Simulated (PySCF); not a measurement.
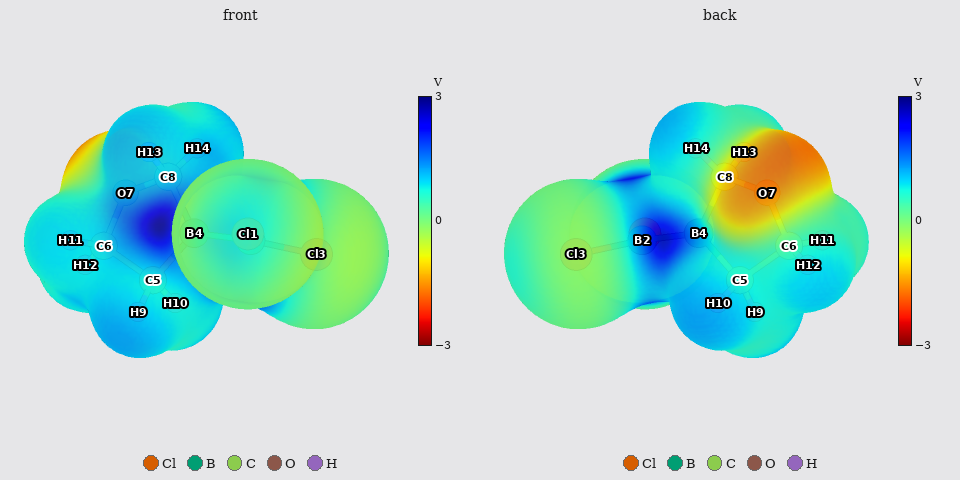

C₃H₆B₂Cl₂O (SMILES ClB(Cl)B1CCOC1). The electrostatic potential painted on the density surface at 0.004 e/bohr³, seen from the front and from behind; red is negative and blue positive.

Geometry: GFN2-xTB.

Theory: PySCF, B3LYP/def2-SVPD, SCF density, gas phase.

```xyz
14

Cl    3.0822    0.1470    1.7077
B     2.3016   -0.0246    0.1719
Cl    3.3486   -0.2877   -1.1809
B     0.6627    0.0575   -0.0041
C    -0.4020   -1.1117   -0.0308
C    -1.7518   -0.3710    0.0263
O    -1.5524    0.9055   -0.5377
C    -0.2387    1.3480   -0.2111
H    -0.3243   -1.8704    0.7456
H    -0.3073   -1.6350   -0.9868
H    -2.0729   -0.2714    1.0753
H    -2.5474   -0.8570   -0.5408
H    -0.2660    1.9208    0.7333
H     0.0669    2.0496   -0.9901
```

Q: Describe the electrostatic potential map.

A: The most negative region (about −1.7 V) lies over O7, the most positive (about +2.5 V) over B4. Cl1 shows a σ-hole: about +0.7 V at the tip opposite its bond, against about 0.0 V on its flanks. Cl3 shows a σ-hole: about +0.7 V at the tip opposite its bond, against about 0.0 V on its flanks. O7 is a likely acceptor of a hydrogen bond.

Timing: the TDDFT B3LYP/def2-SVPD run behind this (14 atoms in its input) took 83 s of wall time on one thread of Arm Neoverse N1, with a peak memory of 0.85 GiB. The host was shared, so the time is rough.
